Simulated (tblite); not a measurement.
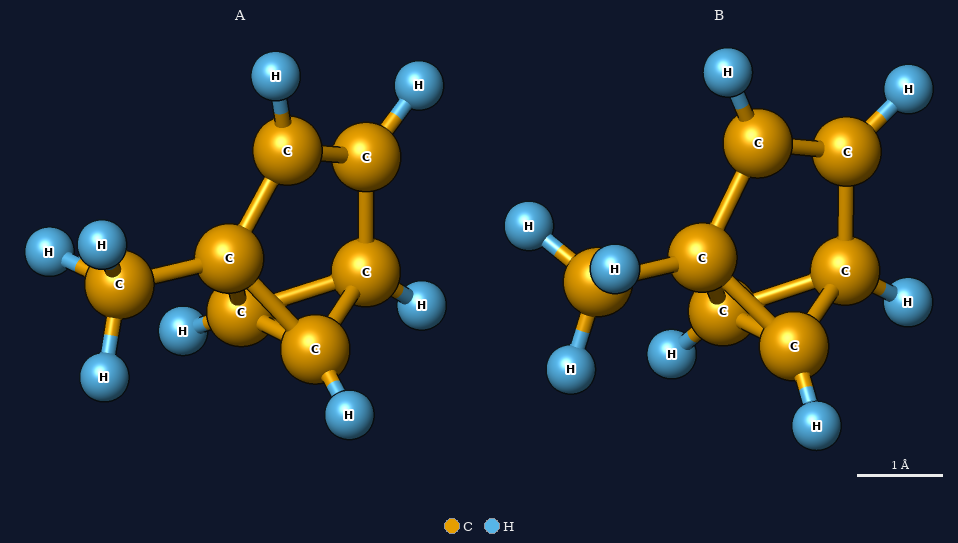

Two geometries of C₇H₈, drawn at one scale. One is the start of a relaxation, the other its converged end. Style: ball-and-stick. Shown at a tilt.

Method: GFN2-xTB geometry optimisation, gas phase (tblite 0.8.0). 

Which one is relaxed?

Answer. Structure B is the relaxed one. The largest moves after the best rigid fit, 0.51 Å, are those of H atoms. Largest moves by element: H 0.51 Å, C 0.18 Å. Some distances before and after: C–C 1.371 → 1.457 Å, C–H 1.013 → 1.070 Å, C–C 1.445 → 1.495 Å, C–H 1.130 → 1.089 Å. Bond angles that change, for instance: C–C–H 149.0° → 135.2°, C–C–C 112.7° → 122.4°, C–C–H 117.0° → 110.4°. Groups turn about C–C by about 25°. After 66 geometry steps the energy has fallen by 77.9 kJ/mol.

The GFN2-xTB geometry optimisation behind this (15 atoms in its input) took 0.28 s (wall time) on one thread of Intel Xeon Platinum 8488C, with a peak memory of 0.18 GiB. The host was shared with other jobs, which can slow a run.
